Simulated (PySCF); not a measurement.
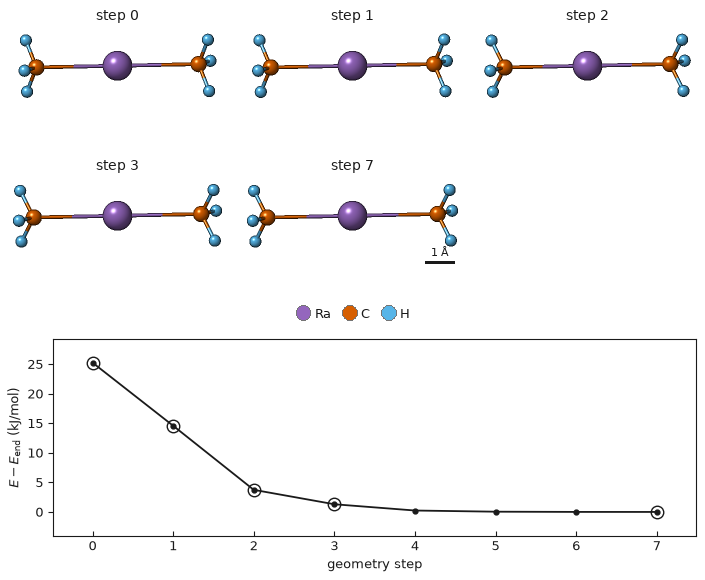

Frames of a relaxation of C₂H₆Ra, marked on the history of the run. The picture is a ball-and-stick view, seen at a tilt.

These are results of RKS B3LYP, Ra CRENBL with ECP78, C def2-SVP, H def2-SVP; non-relativistic Hamiltonian with scalar-relativistic core potentials; density fitting in PySCF 2.14.0, not measurements.

Input file:
```
mol = gto.M(atom='''
Ra    -0.00000    -0.00000    -0.00000
C      0.00000     0.00003     2.80250
H     -0.88999    -0.51381     3.16581
H      0.88999    -0.51381     3.16581
H      0.00000     1.02771     3.16579
C     -0.00000    -0.00003    -2.80250
H     -0.88999     0.51381    -3.16581
H      0.88999     0.51381    -3.16581
H     -0.00000    -1.02771    -3.16579''',
    basis={'Ra': 'CRENBL', 'C': 'def2-SVP', 'H': 'def2-SVP'},
    ecp={'Ra': 'CRENBL'},
    charge=0, spin=0)
mf = dft.RKS(mol, xc='B3LYP')
mf.grids.atom_grid = (50, 194)  # f atoms: at least (60, 302), unpruned
mf = mf.density_fit()  # Ra AutoAux, C def2-universal-JKFIT, H def2-universal-JKFIT
mf.conv_tol = 1e-08; mf.max_cycle = 55
mf.kernel(dm0)
# quasi-Newton relaxation in Cartesian coordinates to a largest gradient under 0.00045 Eh/bohr, steps kept in the point group
```

Command:
```bash
OMP_NUM_THREADS=2 python run.py
```

Question: Describe the path.

Answer: Over 7 geometry steps the energy falls by 25.3 kJ/mol. The largest force component goes from 0.65 to 0.0037 eV/Å. The largest moves after the best rigid fit, 0.23 Å, are those of H3, H4, H5, H7, H8 and H9. By element the largest moves are H 0.23 Å, C 0.14 Å. Ra stays in place. Among the contacts that change: Ra1–C2 2.803 → 2.941 Å, C2–H3 1.090 → 1.113 Å. Among the angles between lasting bonds that change: H3–C2–H4 109.5° → 104.2°, Ra1–C2–H3 109.5° → 114.3°. The run took 19 s on 2 threads of Arm Neoverse V2 (shared host), peak memory 0.88 GiB. From step 0 to 1: H atoms move most (0.05 Å), energy −10.7 kJ/mol. From step 1 to 2: H atoms move most (0.10 Å), energy −10.8 kJ/mol. From step 2 to 3: H atoms move most (0.05 Å), energy −2.44 kJ/mol. From step 3 to 7: C atoms move most (0.05 Å), energy −1.30 kJ/mol.

| step | E − E(0), kJ/mol | largest force component, eV/Å |
| --- | --- | --- |
| 0 | 0.00 | 0.6461 |
| 1 | -10.67 | 0.3199 |
| 2 | -21.51 | 0.4173 |
| 3 | -23.95 | 0.4199 |
| 4 | -25.01 | 0.1712 |
| 5 | -25.21 | 0.0346 |
| 6 | -25.25 | 0.0178 |
| 7 | -25.25 | 0.0037 |
